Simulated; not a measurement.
# ZnCd3: structure types compared

2 trial structures of ZnCd3 are relaxed, then compared.

Computed with an electronic-structure code (DFT PBE, scalar-relativistic, plane waves, PAW, unless a step's input says otherwise).

1 further run of the same task is left out (it didn't finish).

### Step 1. The structure to begin with

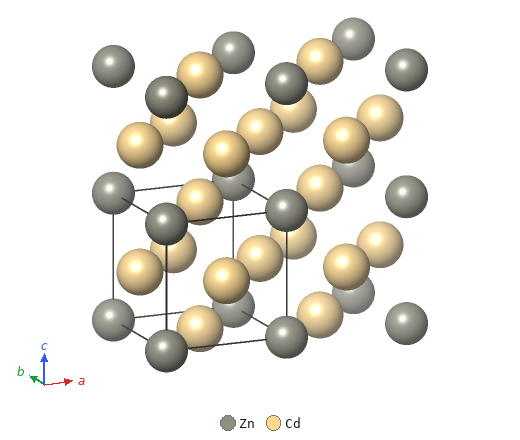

Start, viewed slightly off an axis; zinc grey, cadmium orange. 2×1×2 cells are drawn. Atoms on the faces are drawn again on the opposite ones.

Coordinates:

```cif
data_structure
_symmetry_space_group_name_H-M 'P 1'
_symmetry_Int_Tables_number 1
_cell_length_a 4.3745
_cell_length_b 4.3745
_cell_length_c 4.3745
_cell_angle_alpha 90.000
_cell_angle_beta 90.000
_cell_angle_gamma 90.000
_cell_volume 83.71
loop_
_atom_site_label
_atom_site_type_symbol
_atom_site_fract_x
_atom_site_fract_y
_atom_site_fract_z
_atom_site_occupancy
Zn1 Zn 0.00000 0.00000 0.00000 1
Cd1 Cd 0.00000 0.50000 0.50000 1
Cd2 Cd 0.50000 0.00000 0.50000 1
Cd3 Cd 0.50000 0.50000 0.00000 1
```

This is candidate A: Cu3Au (L1_2) type (Pm-3m, No. 221).

### Step 2. Probe: one point at the start (candidate A)

The input, input.yaml:

```yaml
crystal:
  lattice:
    - [4.3744605138, 0.0, 0.0]
    - [0.0, 4.3744605138, 0.0]
    - [0.0, 0.0, 4.3744605138]
  atoms:
    - { symbol: Zn, position: [0.0, 0.0, 0.0] }
    - { symbol: Cd, position: [0.0, 0.5, 0.5] }
    - { symbol: Cd, position: [0.5, 0.0, 0.5] }
    - { symbol: Cd, position: [0.5, 0.5, 0.0] }
basis:
  ecutwfc: 420
kpoints:
  mp_grid: { grid: [4, 4, 4] }
hamiltonian:
  xc: pbe
scf:
  occupations: { method: gaussian, width: 0.1 }
  lower_state_search: "off"
output:
  forces: true
  stress: true
  eigenvalues: true
```

The run is started by

```
> dft run input.yaml --threads 1 --pin off --max-ram 2560MiB --backend cpu --events-out ev --progress --plain --runs-dir out
```

Log, shortened:

```text
Warning: RAYON_NUM_THREADS=1 ignored (pool sized by the plan → 1); use --threads N
[...]
Pseudopotentials: kind: paw
Pseudopotential: Zn, paw, valence charge 12, recommended cutoff 420 eV (normal), Zn.paw
Pseudopotential: Cd, paw, valence charge 20, recommended cutoff 420 eV (normal), Cd.paw
Functional definition: PBE
[...]
Crystal: 4 atoms, lattice volume = 83.709 Å³
Basis set: ecut = 420 eV, 1647 PW (Γ), exchange–correlation on 60×60×60 points (8 copies of the dense FFT grid, shifted against one another)
Bands: 44, of which v1, the nominal top of the filled ones, is band 36 counted from 1 (35 counted from 0)
Symmetry: 48 space group operations
Space group: Pm-3m (ITA 221), of the structure as read, at distance tolerance 4.4e-5 Å
[...]
SCF converged after 7 iterations
Free energy (F): -28082.305968 eV
[...]
E sigma→0 (E₀):  -28082.302655 eV
Entropy (-TS):   -0.006625 eV (-1.656 meV/atom)
Fermi energy:    13.125588 eV
[...]
--- Forces (eV/Å), atoms counted from 1 ---
  atom   1  Zn    -0.00000000     0.00000000     0.00000000
  atom   2  Cd     0.00000000     0.00000000     0.00000000
  atom   3  Cd    -0.00000000    -0.00000000    -0.00000000
  atom   4  Cd     0.00000000     0.00000000    -0.00000000
[...]
--- Stress (GPa, compression-positive) ---
        0.332305       0.000000       0.000000
        0.000000       0.332305       0.000000
        0.000000       0.000000       0.332305
  P = ⅓ Tr σ = 0.3323 GPa (3.323 kbar)
--- Band table (eV; the first three rows and the last of 10) ---
[...]
```

It took 1.8 s on 1 thread of Arm Neoverse V2, shared host; peak memory 0.33 GiB.

Read-out: pressure 0.3 GPa, largest force 0.00 eV/Å, gap on this mesh none (metal). By this gap the next run takes a mesh of 10×10×10.

### Step 3. Relaxing cell and atoms (candidate A)

input.yaml, as its differences from that of step 2:

```diff
@@ -13,3 +13,3 @@
 kpoints:
-  mp_grid: { grid: [4, 4, 4] }
+  mp_grid: { grid: [10, 10, 10] }
 hamiltonian:
@@ -18,3 +18,2 @@
   occupations: { method: gaussian, width: 0.1 }
-  lower_state_search: "off"
 output:
@@ -23 +22,6 @@
   eigenvalues: true
+relax:
+  adjacent_minimum: "off"
+  f_tol: 0.01
+  max_steps: 80
+  cell: { stress_tol: 0.05 }
```

The run is started by

```
> dft run input.yaml --threads 1 --pin off --max-ram 2560MiB --backend cpu --events-out ev --progress --plain --runs-dir out
```

Log, shortened:

```text
Warning: RAYON_NUM_THREADS=1 ignored (pool sized by the plan → 1); use --threads N
[...]
[... 4 set-up lines as earlier in the session ...]
[...]
Crystal: 4 atoms, lattice volume = 83.709 Å³
[...]
  cell:  # Å, volume = 84.1289 Å³
    - [4.381757359806102, -6.419766481290786e-35, -1.2839532962581572e-34]
    - [0.0, 4.381757359806102, -6.419766481290786e-35]
    - [-1.2839532962581572e-34, -6.419766481290786e-35, 4.381757359806102]
  atoms:
    - { symbol: Zn, position: [1.261181076490454e-36, -2.04225344772602e-37, -5.732641256774792e-38] }
    - { symbol: Cd, position: [-2.866320628387397e-36, 0.5, 0.5] }
    - { symbol: Cd, position: [0.5, 7.989868751629831e-37, 0.5] }
    - { symbol: Cd, position: [0.5, 0.5, -5.732641256775051e-38] }
```

It took 28 s on 1 thread of Arm Neoverse V2, shared host; peak memory 0.44 GiB.

Step by step:

| step | E - E(step 1) (eV/cell) | largest force component (eV/Å) | pressure (GPa) | volume (Å³) |
| --- | --- | --- | --- | --- |
| 1 | 0.0000 | 0.0000 | 0.21 | 83.71 |
| 2 | -0.0001 | 0.0000 | -0.02 | 84.13 |
| 3 | -0.0002 | 0.0000 | -0.03 | 84.13 |

Step 1 is the start. Step 3 repeats the geometry before it on a plane-wave basis chosen anew for that cell, so its energy need not be comparable with the rows above.

|  | before | after | change |
| --- | --- | --- | --- |
| a (Å) | 4.374 | 4.382 | +0.2 % |
| b (Å) | 4.374 | 4.382 | +0.2 % |
| c (Å) | 4.374 | 4.382 | +0.2 % |
| volume (Å³/atom) | 20.93 | 21.03 | +0.5 % |
| shortest distance (Å) | 3.093 | 3.098 | +0.2 % |
| space group (0.01 Å) | Pm-3m | Pm-3m | same |

The run keeps the 48 symmetry operations of the start, so it could not have lowered the symmetry.

### Step 4. Reference for the rattle test (candidate A)

The input, input.yaml:

```yaml
crystal:
  lattice:
    - [-4.3817573598, 0.0, 0.0]
    - [0.0, 0.0, -4.3817573598]
    - [0.0, -8.7635147196, 0.0]
  atoms:
    - { symbol: Zn, position: [1.0, 0.0, 0.5] }
    - { symbol: Zn, position: [1.0, 1.0, 1.0] }
    - { symbol: Cd, position: [1.0, 0.5, 0.75] }
    - { symbol: Cd, position: [1.0, 0.5, 0.25] }
    - { symbol: Cd, position: [0.5, 0.5, 1.0] }
    - { symbol: Cd, position: [0.5, 0.5, 0.5] }
    - { symbol: Cd, position: [0.5, 0.0, 0.75] }
    - { symbol: Cd, position: [0.5, 0.0, 0.25] }
basis:
  ecutwfc: 420
kpoints:
  mp_grid: { grid: [6, 6, 4] }
hamiltonian:
  xc: pbe
scf:
  occupations: { method: gaussian, width: 0.1 }
output:
  forces: true
  stress: true
  eigenvalues: true
```

The run is started by

```
> dft run input.yaml --threads 1 --pin off --max-ram 2560MiB --backend cpu --events-out ev --progress --plain --runs-dir out
```

Log, shortened:

```text
Warning: RAYON_NUM_THREADS=1 ignored (pool sized by the plan → 1); use --threads N
[...]
[... 4 set-up lines as earlier in the session ...]
[...]
Crystal: 8 atoms, lattice volume = 168.258 Å³
[...]
  atom   5  Cd    -0.00000000    -0.00000000     0.00000000
  atom   6  Cd    -0.00000000     0.00000000     0.00000000
  atom   7  Cd     0.00000000     0.00000000     0.00000000
  atom   8  Cd     0.00000000     0.00000000     0.00000000
[...]
--- Stress (GPa, compression-positive) ---
        0.346024       0.000000      -0.000000
        0.000000      -0.141758       0.000000
        0.000000       0.000000       0.346024
  P = ⅓ Tr σ = 0.1834 GPa (1.834 kbar)
--- Band table (eV; the first three rows and the last of 30) ---
[...]
```

Run time: 18 s. Hardware: 1 thread of Arm Neoverse V2, shared host; peak memory 0.58 GiB.

The cell is 2 times the relaxed one, so that distortions of longer period can show.

(Part 1 of 3 ends here.)
